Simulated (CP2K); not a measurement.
# Core excitations of propylene carbonate

Aim: the absorption lines of gas-phase propylene carbonate (O K edge), atom by atom, and how they depend on functional, basis and the core-level correction.

Calculated with CP2K 2026.2; linear-response TDDFT with core-valence separation, all-electron GAPW.

**1. The structure**

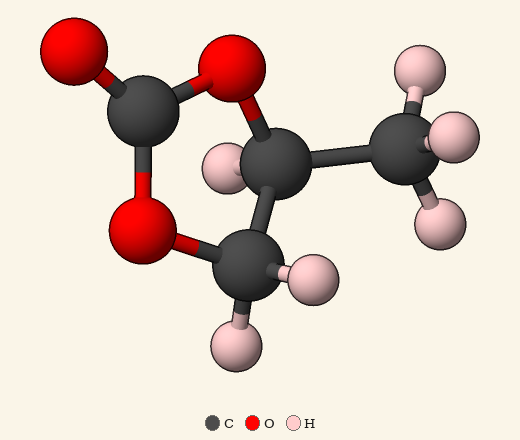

Start, viewed tilted; carbon dark grey, oxygen red, hydrogen pink.

Bond lengths: C1–C2 1.515 Å, C2–C3 1.499 Å, C3–O4 1.417 Å, O4–C5 1.367 Å, C5–O6 1.219 Å, C2–O7 1.418 Å, C5–O7 1.367 Å, C1–H8 1.096 Å, C1–H9 1.095 Å, C1–H10 1.094 Å, C2–H11 1.097 Å, C3–H12 1.094 Å, C3–H13 1.096 Å. Angles: C1–C2–C3 113.6°, C1–C2–O7 110.8°, C1–C2–H11 110.1°, C3–C2–O7 102.4°, C3–C2–H11 111.5°, O7–C2–H11 108.0°, C2–C1–H8 111.2°, C2–C1–H9 110.3°, C2–C1–H10 111.2°, H8–C1–H9 106.5°, H8–C1–H10 108.8°, H9–C1–H10 108.7°, C2–C3–O4 102.5°, C2–C3–H12 112.4°.

**2. Geometry**

The start structure is a rough guess, built from the bonding pattern.

Input file run.inp:

```
&GLOBAL
  PROJECT mol
  RUN_TYPE GEO_OPT
  PRINT_LEVEL LOW
  PREFERRED_DIAG_LIBRARY SCALAPACK
&END GLOBAL
&MOTION
  &GEO_OPT
    OPTIMIZER BFGS
    MAX_ITER 60
    MAX_FORCE 6.0E-4
    MAX_DR 6.0E-3
    RMS_DR 3.0E-3
  &END GEO_OPT
&END MOTION
&FORCE_EVAL
  &DFT
    BASIS_SET_FILE_NAME BASIS_MOLOPT_UZH
    POTENTIAL_FILE_NAME POTENTIAL_UZH
    CHARGE 0
    &MGRID
      CUTOFF 320
      REL_CUTOFF 40
    &END MGRID
    &SCF
      EPS_SCF 1.0E-6
      MAX_SCF 60
    &END SCF
    &XC
      &XC_FUNCTIONAL PBE
      &END XC_FUNCTIONAL
    &END XC
  &END DFT
  &SUBSYS
    &CELL
      ABC 12 12 12
      PERIODIC XYZ
    &END CELL
    &TOPOLOGY
      &CENTER_COORDINATES
      &END CENTER_COORDINATES
    &END TOPOLOGY
    &COORD
      C     1.655000    0.054500    0.265700
      C     0.296900    0.135800   -0.400900
      C    -0.627500   -0.980500   -0.019100
      O    -1.905000   -0.391900   -0.187700
      C    -1.739200    0.952500   -0.001400
      O    -2.652600    1.750800    0.115600
      O    -0.412900    1.282200    0.039300
      H     1.561500    0.064300    1.357200
      H     2.261800    0.926000   -0.002200
      H     2.190300   -0.851200   -0.034400
      H     0.413900    0.207600   -1.489000
      H    -0.516300   -1.853700   -0.668200
      H    -0.526000   -1.296500    1.025100
    &END COORD
    &KIND C
      BASIS_SET TZV2P-MOLOPT-PBE-GTH-q4
      POTENTIAL GTH-PBE-q4
    &END KIND
    &KIND O
      BASIS_SET TZV2P-MOLOPT-PBE-GTH-q6
      POTENTIAL GTH-PBE-q6
    &END KIND
    &KIND H
      BASIS_SET TZV2P-MOLOPT-PBE-GTH-q1
      POTENTIAL GTH-PBE-q1
    &END KIND
  &END SUBSYS
&END FORCE_EVAL
```

On the command line:

```
OMP_NUM_THREADS=2 cp2k.psmp -i run.inp -o run.out
```

Numbers of over 12 decimals in the logs are rounded to 6 here.

The program printed:

```text
 [... set-up and first SCF ...]
    17 DIIS/Diag.  0.16E-05    1.3     0.00000075       -74.3991568314 -6.41E-12
  *** SCF run converged in    17 steps ***
  Electronic density on regular grids:        -40.0000000019       -0.0000000019
  Core density on regular grids:               39.9999999979       -0.0000000021
  Total charge density on r-space grids:       -0.0000000040
  Total charge density g-space grids:          -0.0000000040
  Overlap energy of the core charge distribution:               2.08837e-06
[...]
Total charge density on r-space grids:        0.0000000961
  Total charge density g-space grids:           0.0000000961
  Overlap energy of the core charge distribution:               2.12729e-06
  Self energy of the core charge distribution:               -186.389688
  Core Hamiltonian energy:                                     55.231833
  Hartree energy:                                              76.388109
  Exchange-correlation energy:                                -19.634465
  Total energy:                                               -74.404209
 ENERGY| Total FORCE_EVAL ( QS ) energy [hartree]            -74.404209
```

Wall time 8.9 min (2 threads of Intel Xeon Platinum 8375C at 2.90GHz (Ice Lake), shared host); peak memory 1 GiB; 15 min of CPU time.

The optimisation converged. Bond lengths (Å): C1–C2 1.512, C2–C3 1.533, C2–O7 1.462, C3–O4 1.450, O4–C5 1.378, C5–O6 1.202, C5–O7 1.373, C–H 1.095 to 1.101.

**3. O K edge, PBEh(45%), aug-cc-pVDZ**

One atom of each bonding pattern is excited: O4 (bonded to 2 C), O6 (bonded to C) and O7 (bonded to 2 C).

Input file run.inp:

```
&GLOBAL
  PROJECT mol
  RUN_TYPE ENERGY
  PRINT_LEVEL LOW
  PREFERRED_DIAG_LIBRARY SCALAPACK
&END GLOBAL
&FORCE_EVAL
  &DFT
    BASIS_SET_FILE_NAME EMSL_BASIS_SETS
    POTENTIAL_FILE_NAME POTENTIAL
    AUTO_BASIS RI_XAS MEDIUM
    CHARGE 0
    &MGRID
      CUTOFF 300
      REL_CUTOFF 50
      NGRIDS 5
    &END MGRID
    &QS
      METHOD GAPW
    &END QS
    &POISSON
      PERIODIC NONE
      PSOLVER WAVELET
    &END POISSON
    &SCF
      SCF_GUESS ATOMIC
      EPS_SCF 1.0E-07
      MAX_SCF 60
    &END SCF
    &XC
      &XC_FUNCTIONAL
        &HYB_GGA_XC_PBEH
          _BETA 0.45
        &END HYB_GGA_XC_PBEH
      &END XC_FUNCTIONAL
      &HF
        FRACTION 0.45
        &MEMORY
          MAX_MEMORY 6000
        &END MEMORY
      &END HF
    &END XC
    &XAS_TDP
      &DONOR_STATES
        DEFINE_EXCITED BY_INDEX
        ATOM_LIST 4 6 7
        STATE_TYPES 1s 1s 1s
        N_SEARCH 7
        LOCALIZE
      &END DONOR_STATES
      TAMM_DANCOFF T
      N_EXCITED 30
      GRID O 150 200
      &KERNEL
        RI_REGION 3
        &XC_FUNCTIONAL
          &HYB_GGA_XC_PBEH
            _BETA 0.45
          &END HYB_GGA_XC_PBEH
        &END XC_FUNCTIONAL
        &EXACT_EXCHANGE
          FRACTION 0.45
        &END EXACT_EXCHANGE
      &END KERNEL
    &END XAS_TDP
    &LOCALIZE
    &END LOCALIZE
  &END DFT
  &SUBSYS
    &CELL
      ABC 13 13 13
      PERIODIC NONE
    &END CELL
    &TOPOLOGY
      &CENTER_COORDINATES
      &END CENTER_COORDINATES
    &END TOPOLOGY
    &COORD
      C     1.645085    0.058038    0.402571
      C     0.356833    0.148951   -0.384248
      C    -0.627541   -1.008274   -0.176709
      O    -1.930347   -0.373543   -0.214463
      C    -1.759887    0.975800    0.007241
      O    -2.659694    1.761285    0.144375
      O    -0.427266    1.303946    0.050718
      H     1.441414   -0.065379    1.474201
      H     2.252658    0.959841    0.260167
      H     2.232386   -0.804210    0.056097
      H     0.563142    0.296826   -1.456042
      H    -0.586514   -1.763687   -0.968790
      H    -0.500269   -1.489594    0.804880
    &END COORD
    &KIND C
      BASIS_SET aug-cc-pVDZ
      POTENTIAL ALL
    &END KIND
    &KIND O
      BASIS_SET aug-cc-pVDZ
      POTENTIAL ALL
    &END KIND
    &KIND H
      BASIS_SET aug-cc-pVDZ
      POTENTIAL ALL
    &END KIND
  &END SUBSYS
&END FORCE_EVAL
```

The program printed:

```text
[banner, memory and clock lines left out]
 [... set-up lines ...]
 [... banner ...]
 TOTAL NUMBERS AND MAXIMUM NUMBERS
  Total number of            - Atomic kinds:                                   3
                             - Atoms:                                         13
                             - Shell sets:                                    86
                             - Shells:                                        93
                             - Primitive Cartesian functions:                161
                             - Cartesian basis functions:                    229
                             - Spherical basis functions:                    215
  Maximum angular momentum of the orbital basis functions:                     2
 SCF PARAMETERS         Density guess:                                    ATOMIC
                        max_scf:                                              60
                        max_scf_history:                                       0
                        max_diis:                                              4
                        eps_scf:                                        1.00E-07
                        eps_scf_history:                                0.00E+00
                        eps_diis:                                       1.00E-01
                        eps_eigval:                                     1.00E-05
                        level_shift [a.u.]:                             0.000000
                        Mixing method:                           DIRECT_P_MIXING
                        No outer SCF
 Extrapolation method: initial_guess
 Number of electrons:                                                         54
 Number of occupied orbitals:                                                 27
 Number of molecular orbitals:                                                27
 Number of orbital functions:                                                215
 Number of independent orbital functions:                                    215
 SCF WAVEFUNCTION OPTIMIZATION
  Step     Update method      Time    Convergence         Total energy    Change
     1 P_Mix/Diag. 0.40E+00   22.3     0.64462434      -383.2395126354 -3.83E+02
     2 P_Mix/Diag. 0.40E+00    4.1     0.35927496      -382.2449775941  9.95E-01
     3 P_Mix/Diag. 0.40E+00    4.0     0.18033014      -381.8032112989  4.42E-01
     4 P_Mix/Diag. 0.40E+00    4.0     0.11296650      -381.5970380574  2.06E-01
     5 P_Mix/Diag. 0.40E+00    4.1     0.07064807      -381.4951816187  1.02E-01
     6 DIIS/Diag.  0.42E-02    3.9     0.04806189      -381.4421725957  5.30E-02
     7 DIIS/Diag.  0.15E-02    4.0     0.00028026      -381.3747444940  6.74E-02
     8 DIIS/Diag.  0.18E-02    4.2     0.00147650      -381.3747418951  2.60E-06
     9 DIIS/Diag.  0.75E-03    3.9     0.00048143      -381.3747500923 -8.20E-06
    10 DIIS/Diag.  0.22E-03    4.0     0.00010184      -381.3747506212 -5.29E-07
    11 DIIS/Diag.  0.81E-04    4.0     0.00004612      -381.3747506553 -3.41E-08
    12 DIIS/Diag.  0.38E-04    4.1     0.00001065      -381.3747506574 -2.10E-09
    13 DIIS/Diag.  0.48E-05    4.0     0.00000246      -381.3747506580 -6.37E-10
    14 DIIS/Diag.  0.27E-05    4.1     0.00000117      -381.3747506581 -3.46E-11
    15 DIIS/Diag.  0.18E-05    4.0     0.00000062      -381.3747506581 -7.39E-12
    16 DIIS/Diag.  0.97E-06    4.0     0.00000054      -381.3747506581 -2.05E-12
    17 DIIS/Diag.  0.79E-06    4.0     0.00000024      -381.3747506581  1.71E-13
    18 DIIS/Diag.  0.13E-06    4.1     0.00000004      -381.3747506581 -1.71E-13
  *** SCF run converged in    18 steps ***
  Electronic density on regular grids:        -40.9893774328       13.0106225672
  Core density on regular grids:               54.0000000000       -0.0000000000
  Hard and soft densities (Lebedev):         -254.2434614879     -241.2328382734
  Total Rho_soft + Rho1_hard - Rho1_soft      -54.0000006473
  Total charge density (r-space):              -0.0000006473
  Total Rho_soft + Rho0_soft (g-space):        -0.0000007497
  Overlap energy of the core charge distribution:               6.72174e-06
  Self energy of the core charge distribution:               -343.644191
  Core Hamiltonian energy:                                    -45.935888
  Hartree energy:                                             114.300449
  Exchange-correlation energy:                                -11.964886
  Hartree-Fock Exchange energy:                               -21.386147
  GAPW| Exc from hard and soft atomic rho1:                   -15.946963
  GAPW| local Eh = 1 center integrals:                        -56.797131
  Total energy:                                              -381.374751
  !===========================================================================!
  !                              XAS TDP                                      !
  !    Starting TDDFPT driven X-rays absorption spectroscopy calculations     !
  !===========================================================================!
  # Create and initialize the XAS_TDP environment
 LOCALIZE| The spread relative to a set of orbitals is computed
 LOCALIZE| Orbitals to be localized: Those with index between          1 and        7
 LOCALIZE| Spread defined by the Berry phase operator
 LOCALIZE| Optimal unitary transformation generated by Jacobi algorithm
  XAS_TDP| Reference calculation: Restricted Closed-Shell Kohn-Sham
  XAS_TDP| Tamm-Dancoff Approximation (TDA): On
  XAS_TDP| Transition Dipole Representation: VELOCITY
  XAS_TDP| EPS_PGF_XAS: 1.0E-05 (= EPS_PGF_ORB)
  XAS_TDP| EPS_FILTER: 1.0E-10
  XAS_TDP| Radial Grid(s) Info: Kind,  na,  nr
                                   O, 150, 200
  XAS_TDP| RI Region's Radius:  3.00 Ang
  XAS_TDP| XC Kernel Functional(s) used for the kernel:
 [... set-up lines ...]
  XAS_TDP| Exact Exchange Kernel: Yes
  EXACT_EXCHANGE| Scale: 0.450
  EXACT_EXCHANGE| Potential : Coulomb
  EXACT_EXCHANGE| EPS_SCREENING: 1.0E-08
  XAS_TDP| Overlap matrix occupation:  1.00
  # Localizing core orbitals for better identification
    Spread Functional     sum_in -w_i ln(|z_in|^2)    sum_in w_i(1-|z_in|^2)
                          sum_in w_i(1-|z_in|^2)/n
    Initial Spread (Berry) :                 0.5612785057        0.5607482914
                                             0.0801068988
    Localization by iterative Jacobi rotation
    Localization  for spin   1 converged in      2 iterations
    Spread Functional     sum_in -w_i ln(|z_in|^2)    sum_in w_i(1-|z_in|^2)
                          sum_in w_i(1-|z_in|^2)/n
    Total Spread (Berry) :                   0.5540123363        0.5534969524
                                             0.0790709932
  # Diagonalize localized MOs wrt the KS matrix in the subspace of each excited
    atom for better donor state identification.
  # Assign the relevant subset of the    7  lowest energy MOs to excited atoms
                    Associated    Associated        Distance to   MO spread (Ang^2)
  Spin  MO index    atom index     atom kind    MO center (Ang)   -w_i ln(|z_ij|^2)
     1         1             4             O          1.191E-04           1.498E-02
     1         2             7             O          1.165E-04           1.498E-02
     1         3             6             O          1.377E-04           1.498E-02
  # Integrating the xc kernel on the atomic grids ...
      Excited atom, natoms in RI_REGION:
                 4                    9
                 6                    4
                 7                   11
  # Computing the RI 3-center Coulomb integrals ...
  # Computing the RI 3-center Exchange integrals for batch    1(/   2) of 2 atoms of kind: O
  # Start of calculations for donor state of type 1s for atom   6 of kind O
    The following localized MO(s) have been associated with the donor state(s)
    based on the overlap with the components of a minimal STO basis:
                                             Spin   MO index     overlap(sum)
                                                1          3          0.99576
    The next best overlap for spin 1 is 0.00000 for MO with index    1
    Mulliken population analysis retricted to the associated MO(s) yields:
                                                  Spin  MO index     charge
                                                     1         3      0.996
    Calculations done:
    First singlet XAS excitation energy (eV):                528.196706
  # Start of calculations for donor state of type 1s for atom   7 of kind O
    The following localized MO(s) have been associated with the donor state(s)
    based on the overlap with the components of a minimal STO basis:
                                             Spin   MO index     overlap(sum)
                                                1          2          0.99605
    The next best overlap for spin 1 is 0.00000 for MO with index    1
    Mulliken population analysis retricted to the associated MO(s) yields:
                                                  Spin  MO index     charge
                                                     1         2      0.996
    Calculations done:
    First singlet XAS excitation energy (eV):                531.898510
  # Computing the RI 3-center Exchange integrals for batch    2(/   2) of 1 atoms of kind: O
  # Start of calculations for donor state of type 1s for atom   4 of kind O
    The following localized MO(s) have been associated with the donor state(s)
    based on the overlap with the components of a minimal STO basis:
                                             Spin   MO index     overlap(sum)
                                                1          1          0.99634
    The next best overlap for spin 1 is 0.00000 for MO with index    1
    Mulliken population analysis retricted to the associated MO(s) yields:
                                                  Spin  MO index     charge
                                                     1         1      0.997
    Calculations done:
    First singlet XAS excitation energy (eV):                531.973838
  !===========================================================================!
  !     End of TDDFPT driven X-rays absorption spectroscopy calculations      !
  !===========================================================================!
 ENERGY| Total FORCE_EVAL ( QS ) energy [hartree]           -381.374751
```

It took 1.8 min on 2 threads; peak memory 2.3 GiB; 3.2 min of CPU time.

215 basis functions. The leading line of an atom is its first one with 35 % of the strongest within 2.5 eV of its lowest line over the strength cut. The first lines with a strength over 0.0015, states within 0.01 eV together:

| atom | energy (eV) | states | strength, one atom |
| --- | --- | --- | --- |
| O4 (bonded to 2 C) | 531.97 | 1 | 0.0164 |
|  | 532.05 | 1 | 0.0284 |
|  | 532.95 | 1 | 0.0052 |
|  | 533.84 | 1 | 0.0170 |
|  | 534.08 | 1 | 0.0075 |
|  | 534.62 | 1 | 0.0020 |
|  | 534.76 | 1 | 0.0086 |
| O6 (bonded to C) | 528.20 | 1 | 0.0385 |
|  | 532.99 | 1 | 0.0019 |
|  | 533.07 | 1 | 0.0032 |
|  | 533.10 | 1 | 0.0027 |
|  | 533.14 | 1 | 0.0045 |
|  | 534.76 | 1 | 0.0015 |
|  | 534.92 | 1 | 0.0021 |
| O7 (bonded to 2 C) | 531.90 | 1 | 0.0162 |
|  | 532.18 | 1 | 0.0313 |
|  | 532.94 | 1 | 0.0051 |
|  | 533.65 | 1 | 0.0047 |
|  | 533.70 | 1 | 0.0102 |
|  | 533.86 | 1 | 0.0015 |
|  | 534.56 | 1 | 0.0158 |

On this uncorrected scale the thresholds (GW2X ionisation energy less its shift, from the run below) lie at O4 534.9, O6 532.8 and O7 534.8 eV; lines above them are discretised continuum.

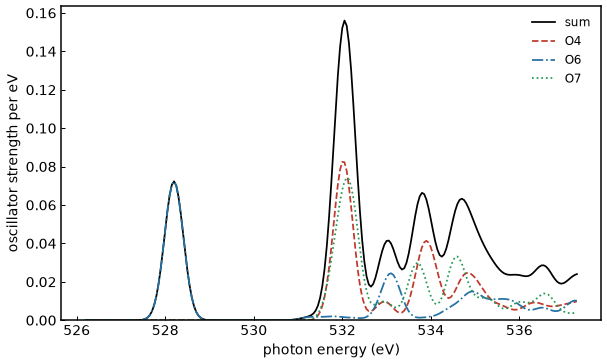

The O K spectrum of all atoms, Gaussian full width 0.5 eV.

(Part 1 of 3 ends here.)

[Banner, clock and machine lines of the logs are left out without a mark of their own.]

[Logs are printed without paths, hosts, clocks, repeated set-up lines and the standing remarks that a program may print on its own settings, such as how far it seeks lower states.]

[Hosts, paths, dates, database ids (printed as entryN), source tags and the programs' standing remarks are cut or masked in the printed files.]
